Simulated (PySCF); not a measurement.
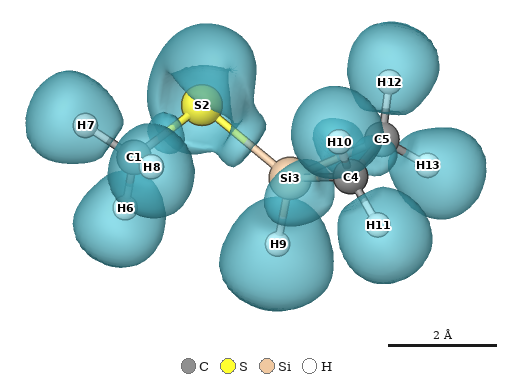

Figure 1: C₃H₈SSi. Isosurface of the electron localisation function at 0.8 (cyan), seen from one side. Only the valence region is drawn (cores and ρ < 0.01 e/Å³ removed).

Geometry: GFN2-xTB.

The calculation used PBE0/pcSseg-1, SCF density, gas phase, non-relativistic in PySCF 2.14.0.

```json
{"atom": "C", "x (Å)": "2.5344", "y (Å)": "0.2186", "z (Å)": "0.1294"}
{"atom": "S", "x (Å)": "1.4974", "y (Å)": "-0.4864", "z (Å)": "-1.1950"}
{"atom": "Si", "x (Å)": "-0.3564", "y (Å)": "0.4890", "z (Å)": "-0.7667"}
{"atom": "C", "x (Å)": "-1.5295", "y (Å)": "-0.2919", "z (Å)": "0.4809"}
{"atom": "C", "x (Å)": "-1.9273", "y (Å)": "-0.5084", "z (Å)": "-0.9909"}
{"atom": "H", "x (Å)": "2.5637", "y (Å)": "1.2998", "z (Å)": "0.0370"}
{"atom": "H", "x (Å)": "3.5295", "y (Å)": "-0.1924", "z (Å)": "-0.0041"}
{"atom": "H", "x (Å)": "2.1389", "y (Å)": "-0.0710", "z (Å)": "1.0974"}
{"atom": "H", "x (Å)": "-0.2966", "y (Å)": "1.9263", "z (Å)": "-0.9457"}
{"atom": "H", "x (Å)": "-1.2488", "y (Å)": "-1.1842", "z (Å)": "1.0239"}
{"atom": "H", "x (Å)": "-2.1970", "y (Å)": "0.3313", "z (Å)": "1.0582"}
{"atom": "H", "x (Å)": "-1.8863", "y (Å)": "-1.5252", "z (Å)": "-1.3527"}
{"atom": "H", "x (Å)": "-2.8263", "y (Å)": "-0.0049", "z (Å)": "-1.3119"}
```

> What do the ELF domains correspond to?

The ELF exceeds this value in one region between bonded C–C atoms (shared pairs), one region between bonded C–S atoms (shared pairs), eight regions around hydrogen nuclei, one region on S in which the atom's valence shell and bonds are merged and two regions on Si in which the atom's valence shell and bonds are merged.

Values along some short contacts:
C–C (1.54 Å): the ELF peaks at about 0.90 between the atoms (localised, covalent bonding). C–S (1.82 Å): the ELF peaks at about 0.90 between the atoms; localised, covalent bonding.

The PBE0/pcSseg-1 NMR shielding run behind this (13 atoms in its input) needed 16 s of wall time on one thread of Intel Xeon Platinum 8488C, with a peak memory of 0.69 GiB. The host was shared, so the time is rough.
